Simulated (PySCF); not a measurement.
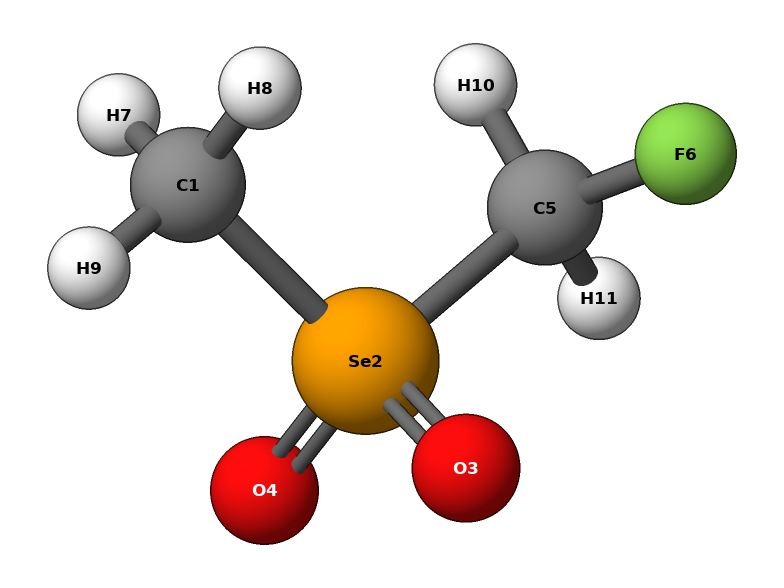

The questions are on isotropic NMR shieldings of the H atoms. Geometry: a distorted geometry made from a computed GFN2-xTB structure, not a minimum. Level of theory: GIAO PBE0/pcSseg-1 NMR shielding, non-relativistic, gas phase (PySCF 2.14.0).

> Which H atom is the most shielded (lowest chemical shift)?

H7 (29.22 ppm).

> Which H atom is the least shielded (highest chemical shift)?

H11 (26.22 ppm).

> How wide is the range of H shifts?

3.00 ppm.

Give the isotropic NMR shieldings of the H atoms atom by atom.

```
atom  σ (ppm)
  H7    29.22
  H8    28.86
  H9    28.67
 H10    26.23
 H11    26.22
```

Cost: the PBE0/pcSseg-1 NMR shielding run behind this (11 atoms in its input) took 12 s of wall time on one thread (processor not recorded).
